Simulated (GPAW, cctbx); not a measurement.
# Structure factors of Sb by PBE, LDA, RPBE and r²SCAN

Sb in the trigonal space group R3̄m; a = 4.388 Å and c = 11.413 Å. The same cell was run with PBE, LDA, RPBE and r²SCAN in GPAW, and the bars show how far three structure factors of the conventional cell lie from those by PBE. The geometry is the one relaxed with PBE. Core electrons are frozen as in free atoms, for r²SCAN as in those by PBE.

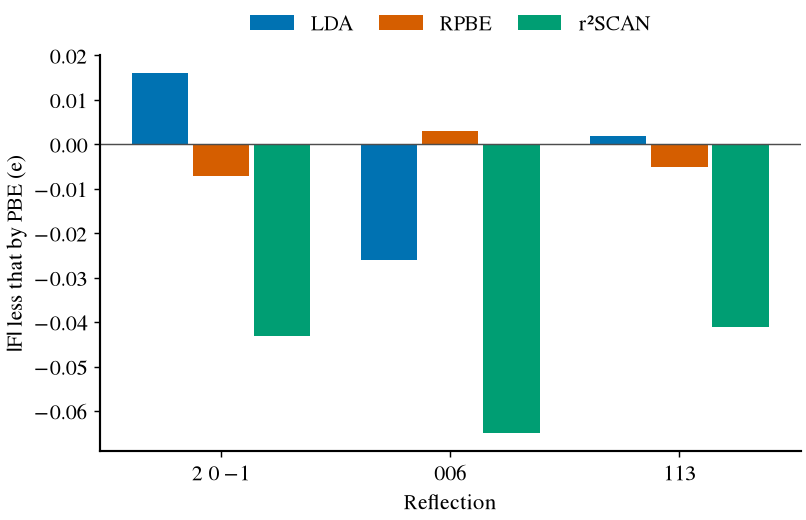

```
functional  F(2 0 −1) (e)  F(006) (e)  F(113) (e)
       PBE         25.324     171.961      76.061
       LDA         25.340     171.935      76.063
      RPBE         25.317     171.964      76.056
    r²SCAN         25.281     171.896      76.020
```

The largest difference is −0.065 e, by r²SCAN on 006. For comparison, bonding itself changes |F| of 006 by −0.400 e with PBE, so the choice of functional is a small correction to it.

Values given without a source come from calculations.

Run times and hardware (Sb), on shared hosts:

| program | run | level | atoms | k-mesh | cutoff | hardware | runs | wall time |
| --- | --- | --- | --- | --- | --- | --- | --- | --- |
| GPAW | SCF and density | PBE | 2 | 5×5×5 | 450 eV | 4 MPI ranks of Arm Neoverse V2 | 1 | 4.8 s |
| cctbx | structure factors | – | – | – | – | 1 thread of Arm Neoverse V2 | 2 | 0.2 to 0.21 s each |
| GPAW | SCF and density | LDA | 2 | 5×5×5 | 450 eV | 4 MPI ranks of Arm Neoverse V2 | 1 | 4.5 s |
| GPAW | SCF and density | RPBE | 2 | 5×5×5 | 450 eV | 4 MPI ranks of Arm Neoverse V2 | 1 | 4.8 s |
| GPAW | SCF and density | r2SCAN | 2 | 5×5×5 | 450 eV | 4 MPI ranks of Arm Neoverse V2 | 1 | 14 s |

Each time is that of one step. Some steps read the files of earlier runs, which need not all be listed here.
